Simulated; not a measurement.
## Geometry relaxation, with input and output: Bi

System: Bi (Fm-3m, 1 atom in the cell).
Method: DFT, PBE, PAW with the program's default frozen-core files, scalar-relativistic, no spin polarisation.

The structure was built on a prototype by a generator; it need not be a known phase. It belongs to a series of runs on one base structure; here: cell relaxed at zero pressure. Figures and captions count atoms from 1; the log counts them from 0 in places.

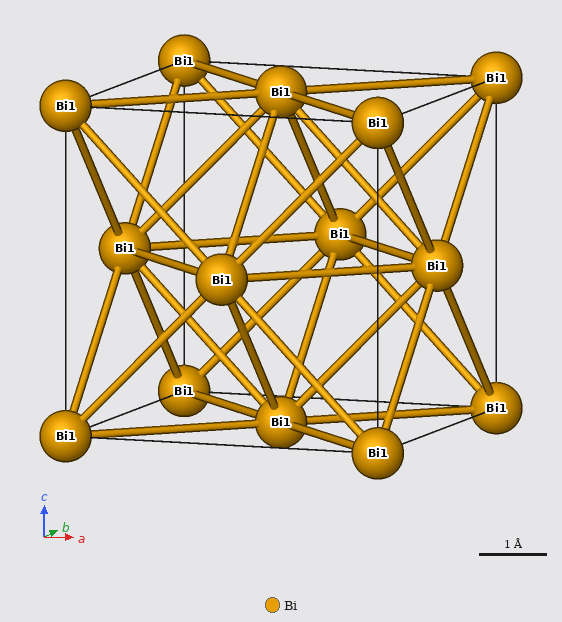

Fig. 1: The input geometry (ball-and-stick view of the cell 4 times as large as that of the calculation, set on its symmetry axes, seen slightly off an axis; atoms are numbered from 1 in the order of the input). An atom can appear more than once, as a periodic image. Near neighbours in the periodic cell (some may lie outside the picture): Bi has 12 Bi at 3.56 Å.

Input
```yaml
crystal:
  lattice:
    - [0.0, 2.5198420998, 2.5198420998]
    - [2.5198420998, 0.0, 2.5198420998]
    - [2.5198420998, 2.5198420998, 0.0]
  atoms:
    - { symbol: Bi, position: [0.0, 0.0, 0.0] }
kpoints:
  mp_grid: { grid: [14, 14, 14] }
scf:
  occupations: { method: fermi_dirac, width: 0.05 }
hamiltonian:
  xc: pbe
  pseudopotentials: { kind: paw }
output:
  forces: true
  stress: true
  write_density: true
  write_potential: true
  elf: true
  volumetric_format: npy
relax:
  f_tol: 0.005
  max_steps: 40
  cell: {}
```

Hardware: 1 thread of Intel Xeon (Sapphire Rapids), 192 GiB of memory available, shared host.

Launched with:
```bash
dft run input.yaml --threads 1 --pin off --max-ram 3584MiB --backend cpu --events-out ev --progress --plain --runs-dir out
```

What the program printed
```
Engine: dft, x86_64-unknown-linux-gnu
Pseudopotentials: kind: paw
Pseudopotential: Bi, paw, valence charge 15, recommended cutoff 420 eV (normal), Bi.paw
Functional definition: PBE
  parameter kappa = 0.804
  parameter beta = 0.06672455060314922
  exchange = pbe_x(kappa = kappa, mu = beta*pi^2/3)
  correlation = pbe_c(beta = beta)
Crystal: 1 atoms, lattice volume = 32.000 Å³
Basis set: ecut = 420 eV, 609 PW (Γ), exchange–correlation on 48×48×48 points (8 copies of the dense FFT grid, shifted against one another)
Bands: 12, of which v1, the nominal top of the filled ones, is band 8 counted from 1 (7 counted from 0)
Symmetry: 48 space group operations
Space group: Fm-3m (ITA 225), of the structure as read, at distance tolerance 3.2e-5 Å
k-points: 104 of 2744
Non-local potential: Bi, projectors of the file, l = 0: 2, l = 1: 2, l = 2: 2, l = 3: 2
PAW form: soft (Blöchl's): semilocal exchange-correlation on the pseudo side does not see the compensation charge
PAW one-centre angular grid: Bi, 590 points (default); XC on 64 Gauss nodes
Initial density: superposition of atomic densities (neutral atoms: chi_scale 0, normalization atom), corrected by the library's trained network
Initial wavefunctions: pseudopotential atomic-orbital guess
Functional: x = pbe(κ = 0.804, μ = 0.2195149727645171), c = pbe(β = 0.06672455060314922)
SCF iter   1: F=—  HF=-12396.364619 eV  |F-HF|=—  |Δ(HF+E_count)|=         —  Δρ=1.02e-3  dr2=2.49e-4  ethr=1.77e-3  ⟨swp⟩=5.5  Hψ=7270  notcnv=0
preconditioner: auto → none  [metal: Δε(μ)=0.077 eV  Ē_g=24.091 eV  σ=0.050 eV  W_gap=0.36  n_scr=8 (ndim 8)  ℏωp=25.4 eV  f_vac=0.000  D(μ)=0.83/eV (n_scr^D=8)  sad-step TF]
SCF iter   2: F=—  HF=-12396.364114 eV  |F-HF|=—  |Δ(HF+E_count)|=   5.05e-4  Δρ=5.06e-4  dr2=4.38e-5  ethr=1.66e-6  ⟨swp⟩=2.4  Hψ=2925  notcnv=0  defer=4
SCF iter   3: F=—  HF=-12396.364164 eV  |F-HF|=—  |Δ(HF+E_count)|=   5.03e-5  Δρ=2.09e-4  dr2=8.46e-6  ethr=2.92e-7  ⟨swp⟩=1.9  Hψ=1357  notcnv=0  defer=4
iter 4 did not close the SCF: its close was put off for the readings that it lacked (scf_convergence_deferred on its scf_iter line)
SCF iter   4: F=-12396.364176 eV  HF=-12396.364176 eV  |F-HF|=3.49e-8  |Δ(HF+E_count)|=   1.15e-5  Δρ=1.89e-5  dr2=5.61e-8  ethr=5.64e-8  ⟨swp⟩=2.1  Hψ=1441  notcnv=0  defer=4
iter 5 did not close the SCF: its close was put off for the readings that it lacked (scf_convergence_deferred on its scf_iter line)
SCF iter   5: F=-12396.364176 eV  HF=-12396.364176 eV  |F-HF|=1.14e-9  |Δ(HF+E_count)|=   1.49e-8  Δρ=2.73e-6  dr2=1.27e-9  ethr=3.74e-10  ⟨swp⟩=2.1  Hψ=1955  notcnv=0  defer=4
SCF iter   6: F=-12396.364176 eV  HF=-12396.364176 eV  |F-HF|=2.91e-11  |Δ(HF+E_count)|=  1.09e-10  Δρ=3.65e-7  dr2=3.11e-11  ethr=8.48e-12  ⟨swp⟩=5.8  Hψ=6469  notcnv=0
SCF 1 converged in 6 iterations: F = -12396.364176 eV  dr2 = 3.11e-11
  greatest PAW one-centre occupation: 0.988 electrons in one spin orbital (limit 2), on the Bi atom at site 0 (counted from 0), in its partial waves of l = 2
relax step   1: F+E_penalty+E_count = -12396.36417573 eV  Δ(F+E_penalty+E_count) = +0.000e0 eV  max|allowed force component| = 0.000e0 eV/Å  Δτ_max = 0.0000 Å  P = -0.188 GPa  Ω = 32.000 Å³  (6 SCF iters, dr2 threshold 1.00e-7 eV, accepted)
Crystal: 1 atoms, lattice volume = 31.860 Å³
Initial density: handed on by an earlier stage of this run
Initial wavefunctions: those handed on with the density
iter 1 solved again at ethr=1.06e-8 eV; its pass at ethr=3.10e-3 eV (dr2=1.60e-6 eV) is discarded
SCF iter   1: F=—  HF=-12396.364277 eV  |F-HF|=—  |Δ(HF+E_count)|=         —  Δρ=3.32e-5  dr2=3.08e-7  ethr=1.06e-8  ⟨swp⟩=3.8  Hψ=11153  notcnv=0
preconditioner: auto → none  [metal: Δε(μ)=0.083 eV  Ē_g=24.098 eV  σ=0.050 eV  W_gap=0.38  n_scr=8 (ndim 8)  ℏωp=25.5 eV  f_vac=0.000  D(μ)=0.82/eV (n_scr^D=8)]
SCF iter   2: F=-12396.364274 eV  HF=-12396.364274 eV  |F-HF|=8.39e-9  |Δ(HF+E_count)|=   3.65e-6  Δρ=1.65e-5  dr2=7.27e-8  ethr=5.90e-10  ⟨swp⟩=7.2  Hψ=7073  notcnv=0
SCF 2 converged in 2 iterations: F = -12396.364274 eV  dr2 = 7.27e-8
relax step   2: F+E_penalty+E_count = -12396.36427376 eV  Δ(F+E_penalty+E_count) = -9.803e-5 eV  max|allowed force component| = 0.000e0 eV/Å  Δτ_max = 0.0000 Å  P = +0.029 GPa  Ω = 31.860 Å³  energy of the carried Pulay correction = +2.836e-5 eV  (2 SCF iters, dr2 threshold 8.85e-8 eV, accepted)
Initial wavefunctions: pseudopotential atomic-orbital guess (no wavefunctions were taken with the density)
iter 1 solved again at ethr=1.14e-7 eV; its pass at ethr=3.10e-3 eV (dr2=1.71e-5 eV) is discarded
SCF iter   1: F=—  HF=-12396.364252 eV  |F-HF|=—  |Δ(HF+E_count)|=         —  Δρ=1.73e-5  dr2=7.04e-8  ethr=1.14e-7  ⟨swp⟩=3.2  Hψ=10949  notcnv=0
SCF iter   2: F=—  HF=-12396.364247 eV  |F-HF|=—  |Δ(HF+E_count)|=   5.49e-6  Δρ=9.04e-6  dr2=1.82e-8  ethr=4.69e-10  ⟨swp⟩=2.0  Hψ=1530  notcnv=0
SCF iter   3: F=—  HF=-12396.364247 eV  |F-HF|=—  |Δ(HF+E_count)|=   1.02e-9  Δρ=1.43e-6  dr2=4.83e-10  ethr=1.22e-10  ⟨swp⟩=2.2  Hψ=1825  notcnv=0
SCF iter   4: F=—  HF=-12396.364247 eV  |F-HF|=—  |Δ(HF+E_count)|=  2.27e-10  Δρ=4.02e-7  dr2=1.92e-11  ethr=3.22e-12  ⟨swp⟩=2.0  Hψ=1910  notcnv=0
SCF iter   5: F=-12396.364247 eV  HF=-12396.364247 eV  |F-HF|=1.82e-12  |Δ(HF+E_count)|=  3.64e-12  Δρ=7.62e-8  dr2=1.55e-12  ethr=1.00e-12  ⟨swp⟩=6.9  Hψ=6068  notcnv=0
SCF 3 converged in 5 iterations: F = -12396.364247 eV  dr2 = 1.55e-12
relax step   3: F+E_penalty+E_count = -12396.36424679 eV  Δ(F+E_penalty+E_count) = +2.697e-5 eV  max|allowed force component| = 0.000e0 eV/Å  Δτ_max = 0.0000 Å  P = +0.029 GPa  Ω = 31.860 Å³  stress off target by 2.94e-2 GPa  SCF on the basis re-selected at this cell (its energy is not comparable with the rows above)  (5 SCF iters)
```

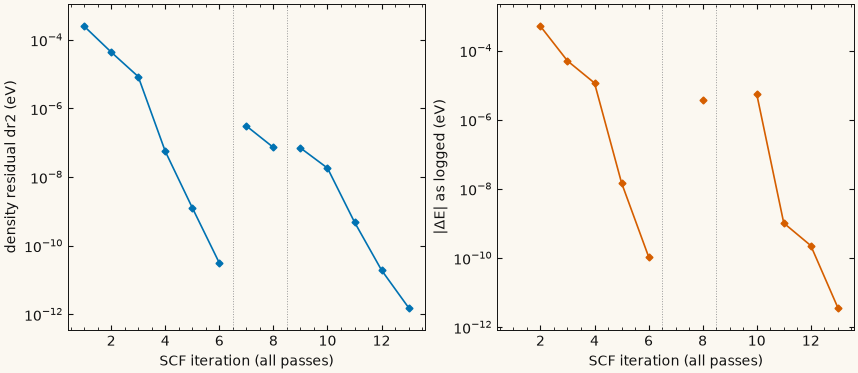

Fig. 2: Convergence of the self-consistent field: density residual dr2 and size of the energy change against the SCF iteration. The dotted lines part the SCF passes of the relaxation: geometry steps, rejected trials and re-solves on a re-selected basis. The passes take 6, 2 and 5 iterations.

```
basis re-selected at this cell: Δ(F+E_penalty+E_count) = +2.697e-5 eV, ΔP = +0.000 GPa vs the last step (what re-selecting the basis moved, of the pressure what is left beyond the Pulay correction that the steps carried, after the strain that the cell walked since its last selection, with what the two solves' SCF thresholds leave and, on support functions, any second-order correction that the steps lacked; it is no measure of the basis error at this ecutwfc). This SCF's stress stands 2.94e-2 GPa from its target on what of the cell is left free (relax.cell.stress_tol is 5.00e-2 GPa) and its largest allowed force component is 0.00e0 eV/Å (relax.f_tol is 5.00e-3 eV/Å): within both
SCF converged after 5 iterations
Free energy (F): -12396.364247 eV
Harris-Foulkes:  -12396.364247 eV  (|F-HF|=1.82e-12)
Internal energy: -12396.357163 eV  (E = F + TS)
E sigma→0 (E₀):  -12396.360705 eV
Entropy (-TS):   -0.007084 eV (-7.084 meV/atom)
Fermi energy:    11.496457 eV
--- Per-component energies (eV) ---
  E_band       = -87.346888
  E_kinetic    = 301.672296
  E_local      = -1416.793050  (includes V_loc(G=0)·N_el)
  E_nonlocal   = 559.974830
  E_hartree    = 448.948886
  E_xc         = -151.337330
  E_vxc        = -144.266055  (∫ρ·V_xc dr)
  E_paw        = -10662.912626  (= ΣΔE_a)
  E_vpaw       = -285.832305  (= ΣTr[D̂ρ^β])
  E_aug_tail   = -0.000428  (compensation charges beyond the density's cutoff)
  E_ewald      = -1475.909741
  E_smearing   = -0.007084  (= −TS)
  E_closure    = 0.000000  (closes the sum)
  Σ components = -12396.364247   (vs F -12396.364247, Δ=0.00e0)
--- Forces (eV/Å), atoms counted from 1 ---
  atom   1  Bi    -0.00000000    -0.00000000    -0.00000000
  max |Σ_I F_I| component: 1.48e-31 eV/Å
--- Stress (GPa, compression-positive) ---
        0.029402       0.000000       0.000000
        0.000000       0.029402       0.000000
        0.000000       0.000000       0.029402
  P = ⅓ Tr σ = 0.0294 GPa (0.294 kbar)
--- Band table (eV; the first three rows and the last of 104) ---
  k-point 0: bands = ["-11.6330", "-11.6330", "-11.6330", "-11.5686", "-11.5686", "-1.9798", "16.2469", "16.2469", "16.2469", "20.0484", "20.5212", "22.1325"]
  k-point 1: bands = ["-11.6324", "-11.6293", "-11.6293", "-11.5686", "-11.5686", "-1.8943", "15.2184", "16.1452", "16.1452", "20.0011", "20.7802", "22.3147"]
  k-point 2: bands = ["-11.6307", "-11.6211", "-11.6211", "-11.5665", "-11.5665", "-1.6401", "13.3017", "15.8833", "15.8833", "19.4199", "22.0006", "22.6953"]
  k-point 103: bands = ["-11.6190", "-11.6166", "-11.5702", "-11.5381", "-11.4824", "1.8797", "8.3289", "9.2305", "10.4139", "19.7933", "20.9687", "23.0861"]
--- Relaxed structure (2 steps of the walk, 2 accepted, 1 SCFs on fresh bases) ---
  F+E_penalty+E_count = -12396.36424679 eV   max|allowed force component| = 0.000e0 eV/Å   (the final SCF, on the basis selected at the relaxed cell)
  cell:  # Å, volume = 31.8605 Å³
    - [-3.566760423026913e-34, 2.5161747667207983, 2.5161747667207983]
    - [2.5161747667207983, 6.369215041119487e-35, 2.5161747667207983]
    - [2.5161747667207983, 2.5161747667207983, 3.1846075205597437e-34]
  atoms:
    - { symbol: Bi, position: [0.0, 0.0, 0.0] }
```

Trajectory as extended XYZ (Å, eV, eV/Å), 3 frames, from step=1 to step=3
```
1
Lattice="0.0000 2.5198 2.5198 2.5198 0.0000 2.5198 2.5198 2.5198 0.0000" Properties=species:S:1:pos:R:3:forces:R:3 step=1 energy=-12396.36418 pressure_GPa=-0.19
Bi    0.0000    0.0000    0.0000    0.0000   0.0000   0.0000
1
Lattice="0.0000 2.5162 2.5162 2.5162 0.0000 2.5162 2.5162 2.5162 0.0000" Properties=species:S:1:pos:R:3:forces:R:3 step=2 energy=-12396.36427 pressure_GPa=0.03
Bi    0.0000    0.0000    0.0000    0.0000   0.0000   0.0000
1
Lattice="0.0000 2.5162 2.5162 2.5162 0.0000 2.5162 2.5162 2.5162 0.0000" Properties=species:S:1:pos:R:3:forces:R:3 step=3 energy=-12396.36425 pressure_GPa=0.03
Bi    0.0000    0.0000    0.0000    0.0000   0.0000   0.0000
```

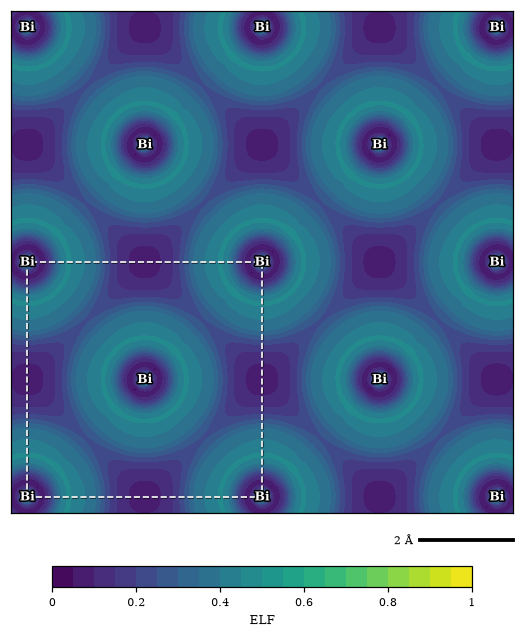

Fig. 3: Electron localisation function on the (100) plane of the conventional cell. Bi–Bi (3.56 Å): the ELF is about 0.25 at the midpoint; no localised pair between them. The strong features right at Bi lie inside the PAW spheres (semicore, d or f shells) and say nothing about bonding. The fields are those of the smooth PAW valence density.

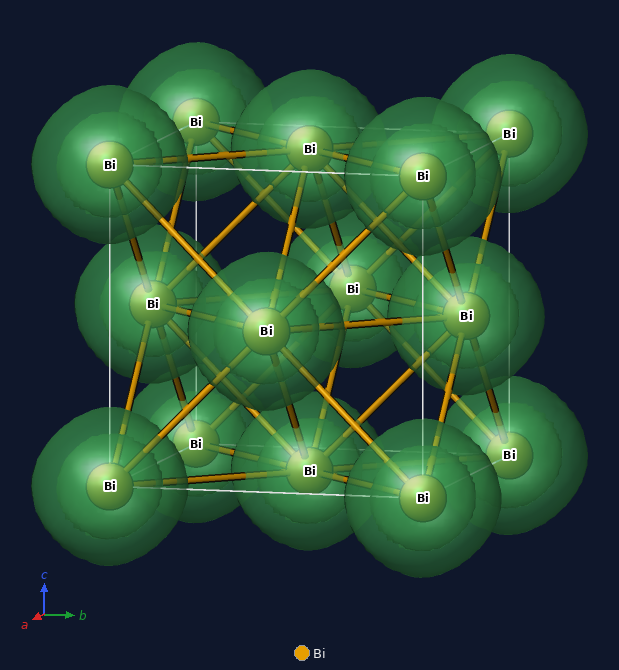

Fig. 4: Isosurface of the ELF at 0.4 (green), seen slightly off an axis. Only the valence region is drawn (cores and ρ < 0.01 e/Å³ removed). Sticks mark near contacts. The outline is the cell set on symmetry axes. Along the contacts the grid gives the following. Bi–Bi (3.56 Å): the ELF is about 0.25 at the midpoint (no shared electron pair).

Summary

```tsv
quantity	value
outcome	converged
space group (tolerance 0.01 Å)	Fm-3m (225)
electrons treated	15
free energy	−12396.3642 eV
Fermi energy	11.496 eV
pressure	0.03 GPa
final volume	31.86 Å³
largest force (length of the vector) at the end	under 0.001 eV/Å
final cell	a = 3.558 Å, b = 3.558 Å, c = 3.558 Å, α = 60.00°, β = 60.00°, γ = 60.00°
wall time	5 s
peak memory	0.39 GiB
```

Remarks

Spin–orbit coupling is left out, which matters for Bi.
